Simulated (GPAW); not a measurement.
**AlNH5F: property calculation**

- system: AlNH5F
- method: C09-vdW/real-space grid, scalar-relativistic datasets (GPAW 26.7.0)

The atoms were displaced at random from an optimised geometry.

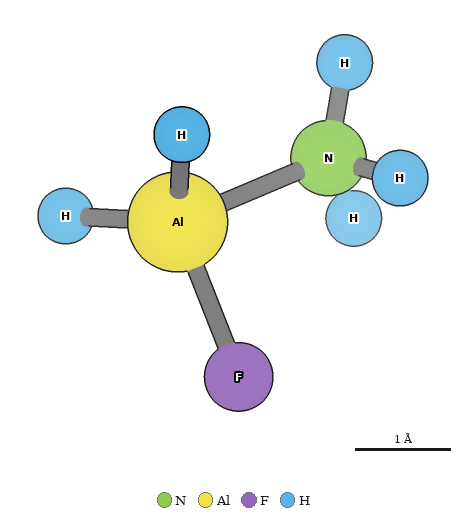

The structure (ball-and-stick view, seen at a tilt). Sticks mark near contacts.

Results in brief:

```json
{"quantity": "outcome", "value": "converged"}
{"quantity": "energy relative to the program's reference atoms", "value": "−13.2767 eV"}
{"quantity": "HOMO", "value": "−6.27 eV"}
{"quantity": "LUMO", "value": "−2.80 eV"}
{"quantity": "dipole moment", "value": "5.57 D"}
{"quantity": "hardware", "value": "1 thread of Arm Neoverse V2, 24 GiB of memory available, shared host"}
{"quantity": "wall time", "value": "16 s"}
{"quantity": "peak memory", "value": "0.42 GiB"}
```

Notes:

Settings chosen away from the usual ones: h set to 0.3 (from 0.16). On so coarse a grid the energy depends on the position of the molecule, which gives spurious forces.

Input file (AlFH5N_sp.py):
```python
import numpy as np
from ase.io.zmatrix import parse_zmatrix
from ase.units import Debye
from gpaw import GPAW

# Atomic positions
zmat = """
N
Al 1 r2
F 2 r3 1 a3
H 1 r4 2 a4 3 d4
H 1 r5 4 a5 2 d5
H 1 r6 5 a6 4 d6
H 2 r7 3 a7 1 d7
H 2 r8 7 a8 3 d8
"""
values = dict(r2=2.014888, r3=1.755029, a3=92.33015, r4=1.340899, a4=116.25926, d4=56.2406, r5=1.02708, a5=109.3179, d5=-141.65321, r6=0.935706, a6=98.63873, d6=105.70444, r7=1.566495, a7=109.69805, d7=105.55184, r8=1.509613, a8=121.36483, d8=-150.56673)
system = parse_zmatrix(zmat, defs=values)
system.set_cell([13.0, 13.0, 13.0])
system.center()

# Ground state
calc = GPAW(mode='fd',
            xc={'name': 'C09-vdW', 'backend': 'libvdwxc'},
            h=0.3,
            maxiter=80,
            txt='-')
system.calc = calc

energy = system.get_potential_energy()
print(f'Energy: {energy:.5f} eV')
dipole = system.get_dipole_moment() / Debye
print(f'Dipole = {np.linalg.norm(dipole):.3f} D')
homo, lumo = calc.get_homo_lumo()
print(f'HOMO: {homo:.3f} eV')
print(f'LUMO: {lumo:.3f} eV')
print(f'Gap                     {lumo - homo:.3f} eV')
```

Launched with:
```bash
OMP_NUM_THREADS=1 python AlFH5N_sp.py
```

Output:
```
__  _  _
 | _ |_)|_||  |
 |__||  | ||/\| - 26.7.0

units:  Angstrom and eV
cores:  1
OpenMP: False

Versions:
  Python: 3.12.14
  ASE:    3.29.0
  Numpy:  2.5.5
  Scipy:  1.18.1
  Libxc:  7.0.0

        _gpaw.cpython-312-aarch64-linux-gnu.so

Input parameters:
  mode=FD(),
  h=0.3,
  maxiter=80,
  xc=XC(name='C09-vdW', backend='libvdwxc')

Diagonalizing LCAO Hamiltonian
Converting LCAO to fd mode
         .-------------------------------.
        /|                               |
       / |                               |
      /  |                               |
     /   |                               |
    /    |                               |
   /     |                               |
  /      |                               |
 *       |                               |
 |       |                               |
 |       |                               |
 |       |        H     HF               |
 |       |       H N   Al                |
 |       |       H                       |
 |       |              H                |
 |       |                               |
 |       .-------------------------------.
 |      /                               /
 |     /                               /
 |    /                               /
 |   /                               /
 |  /                               /
 | /                               /
 |/                               /
 *-------------------------------*

Atoms  # Å, Bohr magnetons
|   | symbol |        x |        y |        z |    initial magnetic moments |
|---|--------|----------|----------|----------|-----------------------------|
| 0 |      N | 5.602375 | 6.051293 | 6.586893 | ( 0.0000,  0.0000,  0.0000) |
| 1 |     Al | 7.617263 | 6.051293 | 6.586893 | ( 0.0000,  0.0000,  0.0000) |
| 2 |      F | 7.688618 | 7.804871 | 6.586893 | ( 0.0000,  0.0000,  0.0000) |
| 3 |      H | 5.009116 | 6.719542 | 5.587144 | ( 0.0000,  0.0000,  0.0000) |
| 4 |      H | 5.070990 | 5.195129 | 6.785655 | ( 0.0000,  0.0000,  0.0000) |
| 5 |      H | 5.342397 | 6.554209 | 7.331898 | ( 0.0000,  0.0000,  0.0000) |
| 6 |      H | 7.990884 | 5.507645 | 5.166062 | ( 0.0000,  0.0000,  0.0000) |
| 7 |      H | 7.895256 | 5.247223 | 7.833938 | ( 0.0000,  0.0000,  0.0000) |

Unit cell  # Å
| periodic |         x |         y |         z |   lengths |    angles |
|----------|-----------|-----------|-----------|-----------|-----------|
|       no | 13.000000 |  0.000000 |  0.000000 | 13.000000 | 90.000000 |
|       no |  0.000000 | 13.000000 |  0.000000 | 13.000000 | 90.000000 |
|       no |  0.000000 |  0.000000 | 13.000000 | 13.000000 | 90.000000 |

Number of symmetries: 1
Symmetry operations  # r_c * U_cc + t_c -> r_c
|   | kind |            matrix            |
|---|------|------------------------------|
| 0 |  E   |  1, 0, 0,  0, 1, 0,  0, 0, 1 |

BZ-sampling:
  Number of BZ points: 1
  Number of IBZ points: 1

  Monkhorst-Pack size: [1, 1, 1]
  Monkhorst-Pack shift: [0, 0, 0]

K-points  # in reciprocal-cell coordinates
|   |                                coordinates |     weight |
|---|--------------------------------------------|------------|
| 0 | (  0.00000000,   0.00000000,   0.00000000) | 1.00000000 |

Uniform wave function grid shape: (np.int64(43), np.int64(43), np.int64(43))
Spin-components: 1 (collinear spins)
Bands:           16
Projectors:      30
Spin-degeneracy: 2
Datatype:        float64

  Storage: CPU
  Wave functions: 10_176_896 bytes (10_176_896 per core)

Parallelization:
  kpt:    1
  domain: 1
  band:   1

Density:
  Valence electrons: 20.0
  Components: 1
  Grid points: [44 44 44]
  Charge: 0.0  # |e|

Potential:
  Grid points: [44 44 44]

species:
  N:
    name:    Nitrogen
    Z:       7.0
    valence: 5
    core:    2
    charge:  0.0  # [|e|]
    file:    N.PBE.gz
    compensation charges:
      type: gauss
      rc: 0.18  # [Å]
      lmax: 2
    cutoffs:
      filter: 1.11  # [Å]
      core: 0.96  # [Å]
    projectors
    | kind |    occ | energy [eV] | rcut [Å] |
    |------|--------|-------------|----------|
    |   2s |  2.000 |     -18.583 |    0.603 |
    |   2p |  3.000 |      -7.089 |    0.529 |
    |    s |        |       8.629 |    0.603 |
    |    p |        |      20.123 |    0.529 |
    |    d |        |       0.000 |    0.577 |

    Using partial waves for N as LCAO basis

  Al:
    name:    Aluminium
    Z:       13.0
    valence: 3
    core:    10
    charge:  0.0  # [|e|]
    file:    Al.PBE.gz
    compensation charges:
      type: gauss
      rc: 0.34  # [Å]
      lmax: 2
    cutoffs:
      filter: 1.91  # [Å]
      core: 2.36  # [Å]
    projectors
    | kind |    occ | energy [eV] | rcut [Å] |
    |------|--------|-------------|----------|
    |   3s |  2.000 |      -7.753 |    1.085 |
    |   3p |  1.000 |      -2.712 |    1.085 |
    |    s |        |      19.459 |    1.085 |
    |    p |        |      24.499 |    1.085 |
    |    d |        |       0.000 |    1.085 |

    Using partial waves for Al as LCAO basis

  F:
    name:    Fluorine
    Z:       9.0
    valence: 7
    core:    2
    charge:  0.0  # [|e|]
    file:    F.PBE.gz
    compensation charges:
      type: gauss
      rc: 0.20  # [Å]
      lmax: 2
    cutoffs:
      filter: 1.14  # [Å]
      core: 0.74  # [Å]
    projectors
    | kind |    occ | energy [eV] | rcut [Å] |
    |------|--------|-------------|----------|
    |   2s |  2.000 |     -29.898 |    0.635 |
    |   2p |  5.000 |     -11.110 |    0.635 |
    |    s |        |      -2.687 |    0.635 |
    |    p |        |      16.102 |    0.635 |
    |    d |        |       0.000 |    0.635 |

    Using partial waves for F as LCAO basis

  H:
    name:    Hydrogen
    Z:       1.0
    valence: 1
    core:    0
    charge:  0.0  # [|e|]
    file:    H.PBE.gz
    compensation charges:
      type: gauss
      rc: 0.15  # [Å]
      lmax: 2
    cutoffs:
      filter: 0.85  # [Å]
      core: 0.53  # [Å]
    projectors
    | kind |    occ | energy [eV] | rcut [Å] |
    |------|--------|-------------|----------|
    |   1s |  1.000 |      -6.494 |    0.476 |
    |    s |        |      20.717 |    0.476 |
    |    p |        |       0.000 |    0.476 |

    Using partial waves for H as LCAO basis

Reference energy: -10861.676366  # eV

eigensolver:
  PPCG
  Converge bands: occupied
  niter=2

density mixing:
  MSR1-Mixer
  Pratt-step length: 0.05
  Maximum mixing coefficient: 0.75
  Old densities: 10
  SVD Regularization: 0.005
  Good broyden scale: 1.0
  Trust region scale: 1.0
  Backstep threshold: 4.0
  History deletion threshold: 6.0
  Fourier metric: weight=20.0, sigma=0.015

occupation numbers:
  # Zero width

FastPoissonSolver using
    Stencil: 6*3+1=19 point O(h^6) finite-difference Laplacian
    FFT axes: []
    FST axes: [np.int64(0), np.int64(1), np.int64(2)]

xc functional:
  name: vdW-C09 with libvdwxc
  Mode: serial
  Semilocal: GGA_X_C09X+LDA_C_PW with 2 nearest neighbor stencil
  Corresponding non-local functional: vdW-DF
  Local blocksize: 88 x 88 x 88
  PAW datasets: PBE
interpolation: tri-quintic # 5. degree polynomial

Initialization done in: 1.296 s

convergence criteria:
- Maximum [total energy] change in last 3 cyles: 0.0005 eV / valence electron
- Maximum integral of absolute [dens]ity change: 0.0001 electrons / valence electron
- Maximum integral of absolute [eigenst]ate change: 4e-08 eV^2 / valence electron
maximum number of iterations: 80

SCF iterations
|iter     |     time |      energy | eigst |  dens |
|---------|----------|-------------|-------|-------|
|iter:   1| 00:00:02 |  -16.566250 | +1.08 |       |
|iter:   2| 00:00:03 |  -16.129660 | -0.05 | -0.63 |
|iter:   3| 00:00:04 |  -13.376649 | +0.29 | -0.67 |
|iter:   4| 00:00:05 |  -13.290954 | -0.22 | -1.16 |
|iter:   5| 00:00:06 |  -13.271781 | -1.15 | -1.54 |
|iter:   6| 00:00:07 |  -13.275973 | -2.13 | -1.82 |
|iter:   7| 00:00:08 |  -13.276631c| -2.93 | -2.36 |
|iter:   8| 00:00:09 |  -13.276735c| -3.75 | -2.89 |
|iter:   9| 00:00:11 |  -13.276736c| -4.52 | -3.48 |
|iter:  10| 00:00:12 |  -13.276738c| -5.20 | -3.90 |
|iter:  11| 00:00:13 |  -13.276739c| -5.94 | -4.48c|
|iter:  12| 00:00:14 |  -13.276739c| -6.58 | -4.78c|
|iter:  13| 00:00:15 |  -13.276739c| -7.33 | -5.29c|
|iter:  14| 00:00:16 |  -13.276739c| -7.58c| -5.61c|

Converged in 14 steps
SCF loop duration: 14.256 s (1.018 s/step)
Energy contributions relative to reference atoms: (reference = -10861.676366)

Energy contributions:
  Kinetic:          30.365396
  Coulomb:         -29.072047
  Zero:              2.390306
  External:          0.000000
  Xc:              -16.960394
  Entropy:           0.000000
  Spinorbit:         0.000000
  ----------------------------
  Free energy:     -13.276739
  Extrapolated:    -13.276739

dipole moment: (-1.125923, -0.248650, 0.119866)  # |e|*Ang

Fermi level: -4.539
Eigenvalues  # (at kpt = [0.000, 0.000, 0.000])
| band index |      eig [eV] | occ [0-2] |
|------------|---------------|-----------|
|          0 |       -26.826 |     2.000 |
|        ... |               |           |
|          2 |       -13.848 |     2.000 |
|          3 |       -13.016 |     2.000 |
|          4 |       -10.597 |     2.000 |
|          5 |        -8.739 |     2.000 |
|          6 |        -8.455 |     2.000 |
|          7 |        -8.173 |     2.000 |
|          8 |        -7.455 |     2.000 |
|          9 |        -6.274 |     2.000 |
|         10 |        -2.804 |     0.000 |
|         11 |        -1.065 |     0.000 |
|         12 |        -0.469 |     0.000 |
|         13 |         0.039 |     0.000 |
|         14 |         0.249 |     0.000 |
|         15 |         0.430 |     0.000 |

Gap: 3.471 eV
Transition (v -> c):
  (s=0, k=0, n=9, [0.00, 0.00, 0.00]) -> (s=0, k=0, n=10, [0.00, 0.00, 0.00])
No difference between direct/indirect transitions
vacuum-level: 0.000  # V
Energy: -13.27674 eV
Dipole = 5.568 D
HOMO: -6.274 eV
LUMO: -2.804 eV
Gap                     3.471 eV
```

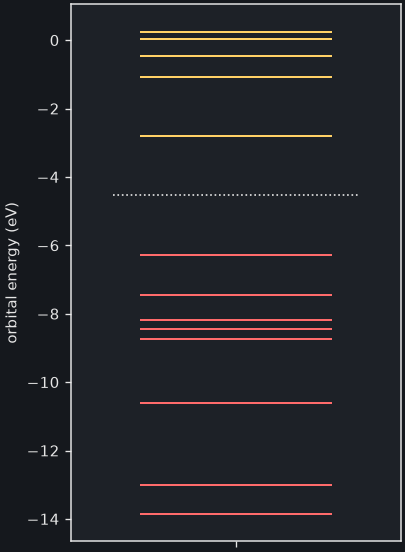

Orbital energies near the frontier; the dotted line parts filled from empty levels, and levels within 0.02 eV of each other stand side by side. Highest filled −6.27 eV, lowest empty −2.80 eV, 3.47 eV apart.
